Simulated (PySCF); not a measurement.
**SiF (charge +1): density, localisation and related maps**

```xyz
2

Si    0.0000    0.0000   -0.6228
F     0.0000    0.0000    0.9172
```

All numbers below come from PBE0/def2-TZVPPD, non-relativistic Hamiltonian with scalar-relativistic core potentials where named, at a bond length of 1.540 Å (PySCF 2.14.0).

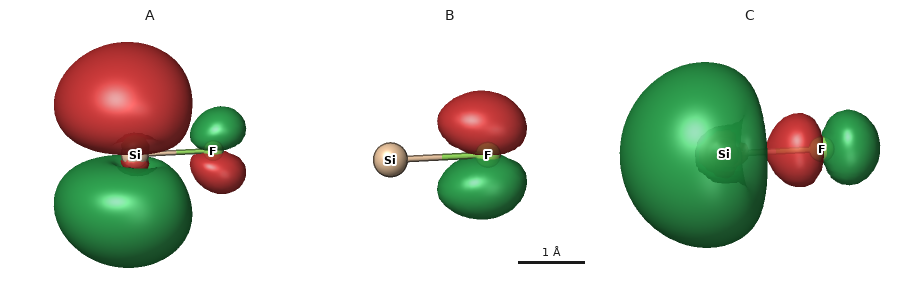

Figure 1. Three frontier orbitals, each drawn at the value that holds 80 % of its norm (green and red are the two phases), in no order; of a degenerate pair one member is drawn.

Q: Name the orbitals and rank them from lowest to highest energy.

A: Orbital B: π, occupied, −20.81 eV; mainly on F (90 %).
Orbital C: σ, occupied, −17.85 eV; mainly on Si (85 %).
Orbital A: π, empty, −9.92 eV; mainly on Si (95 %).

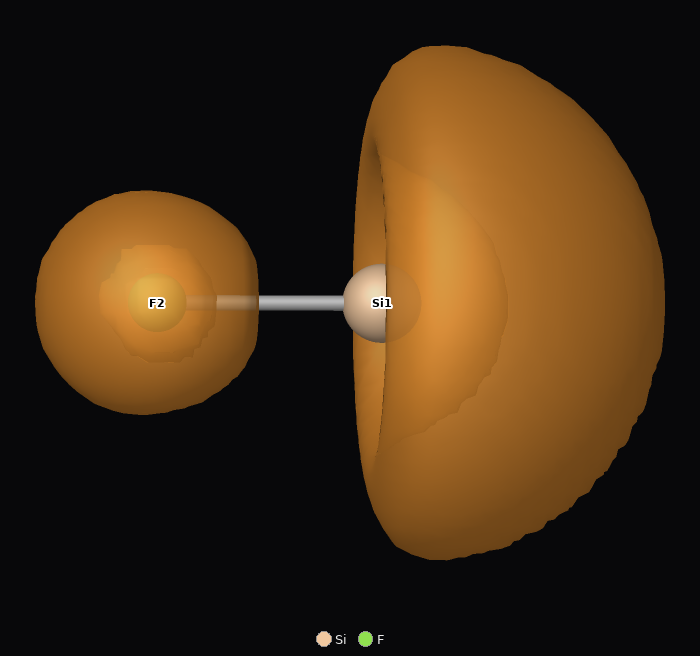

Figure 2. Isosurface of the ELF at 0.75 (orange), seen from one side. Core shells and regions of very low density are left out.

Q: Identify the bonds, lone pairs and shells in this picture.

A: At this value the surface marks out one lobe on Si, pointing away from the bonds (lone pairs) and one region wrapped around F (its lone pairs, merged into a ring or cap). Along the contacts the grid gives the following. Si–F (1.54 Å): the ELF peaks at about 0.85 in the valence shell of F, 0.6 Å from its nucleus, and is about 0.45 at the midpoint.

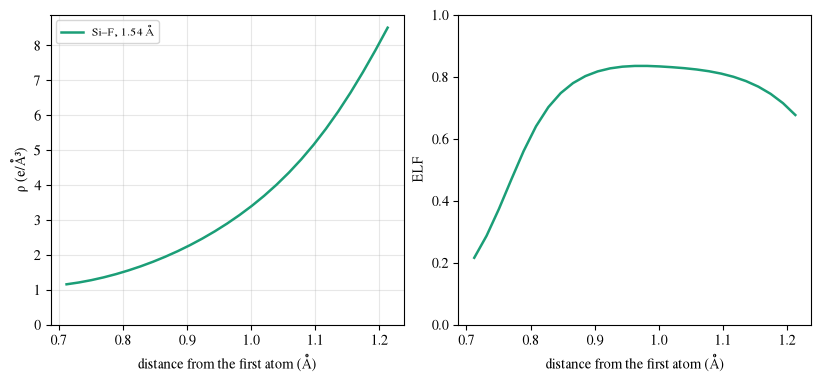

Figure 3. Electron density and ELF along straight lines between neighbouring atoms. The curves leave out the atomic cores.

Q: What can be read from the curves?

A: Si–F (1.54 Å): the density is about 1.4 e/Å³ at the midpoint; the ELF peaks at about 0.85 in the valence shell of F, 0.6 Å from its nucleus, and is about 0.45 at the midpoint.
